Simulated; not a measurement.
**Metal on semiconductor: SiC/AlN/TiB2**

Wanted: barrier heights, local density of states and T(E) for SiC/AlN/TiB2. The semiconductor is SiC zinc blende(111), undoped, with its far face capped by hydrogen, and the metal is TiB2 AlB2(0001), with AlN zinc blende(111) between them (whole bilayers). After relaxation the nearest pair at the metal is B–Al at 2.63 Å, at a slant. The common net has a side of 3.097 Å, which strains the semiconductor by +0.0 %, the layer between by -0.5 % and the metal by +2.2 %, against typed lattice constants near PBE's. The first steps treat the bulk crystals alone.

Method: PBE DFT, plane waves, PAW files, in the first sound run; inputs show where later runs differ.

### Step 1. The structure

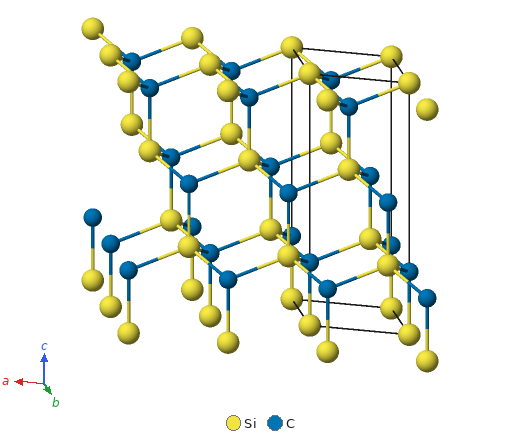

The starting structure, seen from a free direction (silicon yellow, carbon blue). 3×2×1 cells are drawn. Bonds to atoms that aren't drawn are left out. Some periodic images of atoms are drawn too.

### Step 2. Layer spacing of the electrode, 6 atoms, electrode SiC zinc blende(111)

The electrode is held to the junction's net and relaxed along the normal; its spacing is used for the ideal lead layers.

Input file input.yaml:

```yaml
crystal:
  lattice:
    - [3.097, 0.0, 0.0]
    - [-1.5485, 2.6820806755, 0.0]
    - [0.0, 0.0, 7.5866014998]
  atoms:
    - { symbol: Si, position: [0.0, 0.0, 0.0] }
    - { symbol: C, position: [0.0, 0.0, 0.25] }
    - { symbol: Si, position: [0.3333333333, 0.6666666667, 0.3333333333] }
    - { symbol: C, position: [0.3333333333, 0.6666666667, 0.5833333333] }
    - { symbol: Si, position: [0.6666666667, 0.3333333333, 0.6666666667] }
    - { symbol: C, position: [0.6666666667, 0.3333333333, 0.9166666667] }
kpoints:
  mp_grid: { grid: [12, 12, 4] }
scf:
  occupations: { method: fermi_dirac, width: 0.1 }
  max_iter: 150
hamiltonian:
  xc: pbe
relax:
  f_tol: 0.01
  max_steps: 40
  cell: { fix: [a, b, angles] }
```

On the command line:

```sh
> dft run input.yaml --threads 4 --pin off --max-ram 16384MiB --backend cpu --events-out ev --progress --plain --runs-dir out
```

Numbers of over 12 decimals in the logs are rounded to 6 here.

Log:

```text
Engine: dft, aarch64-unknown-linux-gnu
Pseudopotentials: kind: paw
Pseudopotential: Si, paw, valence charge 4, recommended cutoff 420 eV (normal), Si.paw
Pseudopotential: C, paw, valence charge 4, recommended cutoff 420 eV (normal), C.paw
Functional definition: PBE
  parameter kappa = 0.804
  parameter beta = 0.066725
  exchange = pbe_x(kappa = kappa, mu = beta*pi^2/3)
  correlation = pbe_c(beta = beta)
Crystal: 6 atoms, lattice volume = 63.017 Å³
Basis set: ecut = 420 eV, 1225 PW (Γ), exchange–correlation on 48×48×108 points (8 copies of the dense FFT grid, shifted against one another)
Bands: 18, of which v1, the nominal top of the filled ones, is band 12 counted from 1 (11 counted from 0)
Symmetry: 18 space group operations
Space group: R3m (ITA 160), of the structure as read, at distance tolerance 4.0e-5 Å
k-points: 69 of 576 (time reversal used)
Non-local potential: Si, projectors of the file, l = 0: 2, l = 1: 2, l = 2: 2
Non-local potential: C, projectors of the file, l = 0: 2, l = 1: 2, l = 2: 1
PAW form: soft (Blöchl's): semilocal exchange-correlation on the pseudo side does not see the compensation charge
PAW one-centre angular grid: Si, 110 points (default); XC on 64 Gauss nodes
PAW one-centre angular grid: C, 110 points (default); XC on 64 Gauss nodes
Initial density: superposition of atomic densities (neutral atoms: chi_scale 0, normalization atom), corrected by the library's trained network
Initial wavefunctions: pseudopotential atomic-orbital guess
Functional: x = pbe(κ = 0.804, μ = 0.219515), c = pbe(β = 0.066725)
SCF iter   1: F=—  HF=-2661.480583 eV  |F-HF|=—  |Δ(HF+E_count)|=         —  Δρ=2.38e-3  dr2=3.80e-3  ethr=1.77e-3  ⟨swp⟩=5.7  Hψ=7146  notcnv=0
preconditioner: auto → none  [insulator: Δε(μ)=1.348 eV  Ē_g=11.854 eV  σ=0.100 eV  W_gap=1.00  n_scr=4 (ndim 8)  ℏωp=22.9 eV  f_vac=0.000  D(μ)=0.00/eV (n_scr^D=0)  ε∞_Penn≈4.7]
SCF iter   2: F=—  HF=-2661.480514 eV  |F-HF|=—  |Δ(HF+E_count)|=   6.86e-5  Δρ=5.54e-4  dr2=5.85e-5  ethr=1.58e-5  ⟨swp⟩=2.3  Hψ=2590  notcnv=0
SCF iter   3: F=—  HF=-2661.480679 eV  |F-HF|=—  |Δ(HF+E_count)|=   1.65e-4  Δρ=2.58e-4  dr2=1.20e-5  ethr=2.44e-7  ⟨swp⟩=2.8  Hψ=1980  notcnv=0
iter 4 did not close the SCF: its close was put off for the readings that it lacked (scf_convergence_deferred on its scf_iter line)
SCF iter   4: F=-2661.480725 eV  HF=-2661.480725 eV  |F-HF|=1.88e-7  |Δ(HF+E_count)|=   4.61e-5  Δρ=1.36e-5  dr2=5.17e-8  ethr=5.01e-8  ⟨swp⟩=2.0  Hψ=1946  notcnv=0
iter 5 did not close the SCF: its close was put off for the readings that it lacked (scf_convergence_deferred on its scf_iter line)
SCF iter   5: F=-2661.480725 eV  HF=-2661.480725 eV  |F-HF|=7.41e-10  |Δ(HF+E_count)|=   2.12e-7  Δρ=1.49e-6  dr2=9.24e-10  ethr=2.16e-10  ⟨swp⟩=2.0  Hψ=1968  notcnv=0
SCF iter   6: F=-2661.480725 eV  HF=-2661.480725 eV  |F-HF|=3.09e-11  |Δ(HF+E_count)|=  8.72e-10  Δρ=2.40e-7  dr2=2.16e-11  ethr=3.85e-12  ⟨swp⟩=1.4  Hψ=3467  notcnv=0
SCF 1 converged in 6 iterations: F = -2661.480725 eV  dr2 = 2.16e-11
  greatest PAW one-centre occupation: 0.643 electrons in one spin orbital (limit 2), on the C atom at site 5 (counted from 0), in its partial waves of l = 0
relax step   1: F+E_penalty+E_count = -2661.48072521 eV  Δ(F+E_penalty+E_count) = +0.000e0 eV  max|allowed force component| = 6.019e-4 eV/Å  Δτ_max = 0.0000 Å  P = -0.028 GPa  Ω = 63.017 Å³  fix = [a, b, alpha, beta, gamma]  reactions: a -0.015, b -0.015 GPa  (6 SCF iters, dr2 threshold 1.00e-7 eV, accepted)
Crystal: 6 atoms, lattice volume = 63.013 Å³
Initial density: handed on by an earlier stage of this run
Initial wavefunctions: those handed on with the density
iter 1 solved again at ethr=1.37e-9 eV; its pass at ethr=3.10e-3 eV (dr2=3.29e-7 eV) is discarded
SCF iter   1: F=—  HF=-2661.480711 eV  |F-HF|=—  |Δ(HF+E_count)|=         —  Δρ=2.20e-5  dr2=3.34e-7  ethr=1.37e-9  ⟨swp⟩=2.7  Hψ=6870  notcnv=0
preconditioner: auto → none  [insulator: Δε(μ)=1.373 eV  Ē_g=11.864 eV  σ=0.100 eV  W_gap=1.00  n_scr=4 (ndim 8)  ℏωp=22.9 eV  f_vac=0.000  D(μ)=0.00/eV (n_scr^D=0)  ε∞_Penn≈4.7]
SCF iter   2: F=—  HF=-2661.480735 eV  |F-HF|=—  |Δ(HF+E_count)|=   2.39e-5  Δρ=5.92e-6  dr2=1.72e-8  ethr=1.37e-9  ⟨swp⟩=2.0  Hψ=2070  notcnv=0
iter 3 did not close the SCF: its close was put off for the readings that it lacked (scf_convergence_deferred on its scf_iter line)
SCF iter   3: F=-2661.480735 eV  HF=-2661.480735 eV  |F-HF|=8.64e-11  |Δ(HF+E_count)|=   4.45e-9  Δρ=1.91e-6  dr2=1.30e-9  ethr=7.19e-11  ⟨swp⟩=2.1  Hψ=2054  notcnv=0
iter 4 did not close the SCF: its close was put off for the readings that it lacked (scf_convergence_deferred on its scf_iter line)
SCF iter   4: F=-2661.480735 eV  HF=-2661.480735 eV  |F-HF|=1.64e-11  |Δ(HF+E_count)|=  2.50e-11  Δρ=3.09e-7  dr2=2.37e-11  ethr=5.40e-12  ⟨swp⟩=2.0  Hψ=2072  notcnv=0
iter 5 did not close the SCF: its close was put off for the readings that it lacked (scf_convergence_deferred on its scf_iter line)
SCF iter   5: F=-2661.480735 eV  HF=-2661.480735 eV  |F-HF|=9.09e-13  |Δ(HF+E_count)|=  1.86e-11  Δρ=2.91e-8  dr2=3.26e-13  ethr=1.00e-12  ⟨swp⟩=1.0  Hψ=1242  notcnv=0
iter 6 did not close the SCF: its close was put off for the readings that it lacked (scf_convergence_deferred on its scf_iter line)
SCF iter   6: F=-2661.480735 eV  HF=-2661.480735 eV  |F-HF|=4.55e-13  |Δ(HF+E_count)|=  4.55e-13  Δρ=5.73e-9  dr2=1.10e-14  ethr=1.00e-12  ⟨swp⟩=1.0  Hψ=1242  notcnv=0
SCF iter   7: F=-2661.480735 eV  HF=-2661.480735 eV  |F-HF|=0.00e0  |Δ(HF+E_count)|=  1.36e-12  Δρ=1.24e-9  dr2=7.56e-16  ethr=1.00e-12  ⟨swp⟩=1.0  Hψ=2760  notcnv=0
SCF 2 converged in 7 iterations: F = -2661.480735 eV  dr2 = 7.56e-16
relax step   2: F+E_penalty+E_count = -2661.48073472 eV  Δ(F+E_penalty+E_count) = -9.504e-6 eV  max|allowed force component| = 1.022e-3 eV/Å  Δτ_max = 0.0000 Å  P = -0.011 GPa  Ω = 63.013 Å³  energy of the carried Pulay correction = +8.637e-6 eV  fix = [a, b, alpha, beta, gamma]  reactions: a -0.010, b -0.010 GPa  (7 SCF iters, dr2 threshold 7.10e-9 eV, accepted)
Initial wavefunctions: pseudopotential atomic-orbital guess (no wavefunctions were taken with the density)
iter 1 solved again at ethr=7.88e-8 eV; its pass at ethr=3.10e-3 eV (dr2=1.89e-5 eV) is discarded
SCF iter   1: F=—  HF=-2661.480711 eV  |F-HF|=—  |Δ(HF+E_count)|=         —  Δρ=4.10e-6  dr2=4.73e-9  ethr=7.88e-8  ⟨swp⟩=3.0  Hψ=10492  notcnv=0
eigensolver tolerance schedule: the retry pair's looser diagonalisation over-reported the residual by 3996.91 of it (diagonalisation noise at 0.11 of the residual, at the tolerance the schedule requests for it); recorded, not acted on — ethr = c·dr2/N_el stays at c = 1.0e-1
SCF iter   2: F=—  HF=-2661.480735 eV  |F-HF|=—  |Δ(HF+E_count)|=   2.40e-5  Δρ=2.24e-6  dr2=1.79e-9  ethr=1.97e-11  ⟨swp⟩=3.0  Hψ=2815  notcnv=0
SCF iter   3: F=—  HF=-2661.480735 eV  |F-HF|=—  |Δ(HF+E_count)|=  2.13e-10  Δρ=1.44e-6  dr2=6.54e-10  ethr=7.44e-12  ⟨swp⟩=1.0  Hψ=1242  notcnv=0
SCF iter   4: F=—  HF=-2661.480735 eV  |F-HF|=—  |Δ(HF+E_count)|=  4.27e-11  Δρ=9.20e-7  dr2=2.44e-10  ethr=2.73e-12  ⟨swp⟩=1.0  Hψ=1242  notcnv=0
SCF iter   5: F=—  HF=-2661.480735 eV  |F-HF|=—  |Δ(HF+E_count)|=  1.82e-12  Δρ=7.00e-7  dr2=1.37e-10  ethr=1.02e-12  ⟨swp⟩=1.0  Hψ=1242  notcnv=0
SCF iter   6: F=—  HF=-2661.480735 eV  |F-HF|=—  |Δ(HF+E_count)|=  9.09e-13  Δρ=5.39e-7  dr2=8.16e-11  ethr=1.00e-12  ⟨swp⟩=1.0  Hψ=1242  notcnv=0
iter 7 did not close the SCF: its close was put off for the readings that it lacked (scf_convergence_deferred on its scf_iter line)
SCF iter   7: F=-2661.480735 eV  HF=-2661.480735 eV  |F-HF|=1.82e-12  |Δ(HF+E_count)|=  9.09e-13  Δρ=2.86e-7  dr2=2.31e-11  ethr=1.00e-12  ⟨swp⟩=1.0  Hψ=1242  notcnv=0
iter 8 did not close the SCF: its close was put off for the readings that it lacked (scf_convergence_deferred on its scf_iter line)
SCF iter   8: F=-2661.480735 eV  HF=-2661.480735 eV  |F-HF|=4.55e-13  |Δ(HF+E_count)|=  9.09e-13  Δρ=1.04e-7  dr2=3.04e-12  ethr=1.00e-12  ⟨swp⟩=1.0  Hψ=1242  notcnv=0
iter 9 did not close the SCF: its close was put off for the readings that it lacked (scf_convergence_deferred on its scf_iter line)
SCF iter   9: F=-2661.480735 eV  HF=-2661.480735 eV  |F-HF|=4.55e-13  |Δ(HF+E_count)|=  9.09e-13  Δρ=3.64e-8  dr2=3.63e-13  ethr=1.00e-12  ⟨swp⟩=1.0  Hψ=1242  notcnv=0
iter 10 did not close the SCF: its close was put off for the readings that it lacked (scf_convergence_deferred on its scf_iter line)
SCF iter  10: F=-2661.480735 eV  HF=-2661.480735 eV  |F-HF|=1.36e-12  |Δ(HF+E_count)|=  4.55e-13  Δρ=3.81e-10  dr2=8.67e-17  ethr=1.00e-12  ⟨swp⟩=1.0  Hψ=1242  notcnv=0
SCF iter  11: F=-2661.480735 eV  HF=-2661.480735 eV  |F-HF|=9.09e-13  |Δ(HF+E_count)|=  9.09e-13  Δρ=4.02e-10  dr2=8.26e-17  ethr=1.00e-12  ⟨swp⟩=1.0  Hψ=2766  notcnv=0
SCF 3 converged in 11 iterations: F = -2661.480735 eV  dr2 = 8.26e-17
relax step   3: F+E_penalty+E_count = -2661.48073472 eV  Δ(F+E_penalty+E_count) = +2.274e-12 eV  max|allowed force component| = 1.022e-3 eV/Å  Δτ_max = 0.0000 Å  P = -0.012 GPa  Ω = 63.013 Å³  fix = [a, b, alpha, beta, gamma]  reactions: a -0.011, b -0.011 GPa  stress off target by 1.37e-2 GPa on what of the cell is left free  SCF on the basis re-selected at this cell (its energy is not comparable with the rows above)  (11 SCF iters)
basis re-selected at this cell: Δ(F+E_penalty+E_count) = +2.274e-12 eV, ΔP = -0.000 GPa vs the last step (what re-selecting the basis moved, of the pressure what is left beyond the Pulay correction that the steps carried, after the strain that the cell walked since its last selection, with what the two solves' SCF thresholds leave and, on support functions, any second-order correction that the steps lacked; it is no  [...]
SCF converged after 11 iterations
Free energy (F): -2661.480735 eV
Harris-Foulkes:  -2661.480735 eV  (|F-HF|=9.09e-13)
Internal energy: -2661.480680 eV  (E = F + TS)
E sigma→0 (E₀):  -2661.480708 eV
Entropy (-TS):   -0.000054 eV (-0.009 meV/atom)
Fermi energy:    10.071551 eV
--- Per-component energies (eV) ---
  E_band       = 82.509951
  E_kinetic    = 404.742827
  E_local      = -315.956988  (includes V_loc(G=0)·N_el)
  E_nonlocal   = 154.990211
  E_hartree    = 96.611039
  E_xc         = -315.708293
  E_vxc        = -327.066085  (∫ρ·V_xc dr)
  E_paw        = -1836.062422  (= ΣΔE_a)
  E_vpaw       = -27.422126  (= ΣTr[D̂ρ^β])
  E_aug_tail   = 0.000034  (compensation charges beyond the density's cutoff)
  E_ewald      = -850.097088
  E_smearing   = -0.000054  (= −TS)
  E_closure    = 0.000000  (closes the sum)
  Σ components = -2661.480735   (vs F -2661.480735, Δ=0.00e0)
--- Forces (eV/Å), atoms counted from 1 ---
  atom   1  Si    -0.00000000     0.00000000     0.00102225
  atom   2  C      0.00000000    -0.00000000    -0.00102214
  atom   3  Si    -0.00000000     0.00000000     0.00102225
  atom   4  C      0.00000000    -0.00000000    -0.00102214
  atom   5  Si    -0.00000000     0.00000000     0.00102225
  atom   6  C      0.00000000    -0.00000000    -0.00102214
  max |Σ_I F_I| component: 3.54e-7 eV/Å
--- Stress (GPa, compression-positive) ---
       -0.010601       0.000000      -0.000000
        0.000000      -0.010601      -0.000000
       -0.000000      -0.000000      -0.013740
  P = ⅓ Tr σ = -0.0116 GPa (-0.116 kbar)
--- Relaxed structure (2 steps of the walk, 2 accepted, 1 SCFs on fresh bases) ---
  F+E_penalty+E_count = -2661.48073472 eV   max|allowed force component| = 1.022e-3 eV/Å   (the final SCF, on the basis selected at the relaxed cell)
  cell:  # Å, volume = 63.0125 Å³
    - [3.097000, 0, 0]
    - [-1.548500, 2.682081, 0]
    - [0, 0, 7.586017]
  atoms:
    - { symbol: Si, position: [0, 0, -3.873759538431512e-6] }
    - { symbol: C, position: [0, 0, 0.250004] }
    - { symbol: Si, position: [0.333333, 0.666667, 0.333329] }
    - { symbol: C, position: [0.333333, 0.666667, 0.583337] }
    - { symbol: Si, position: [0.666667, 0.333333, 0.666663] }
    - { symbol: C, position: [0.666667, 0.333333, 0.916671] }
```

Run time: 6.4 s. Hardware: 4 threads of Arm Neoverse V1, shared host; peak memory 0.43 GiB.

Little changed from the start: no atom moved by 0.005 Å and no cell edge by 0.1 %.

Numbers from this step:

- free energy: -2661.4807 eV
- Fermi energy: 10.07 eV
- pressure: -0.01165 GPa

(Continued in part 2 of 6.)

[Logs are printed without paths, hosts, clocks, repeated set-up lines and the standing remarks that a program may print on its own settings, such as how far it seeks lower states.]

[Hosts, paths, dates, database ids (printed as entryN), source tags and the programs' standing remarks are cut or masked in the printed files.]
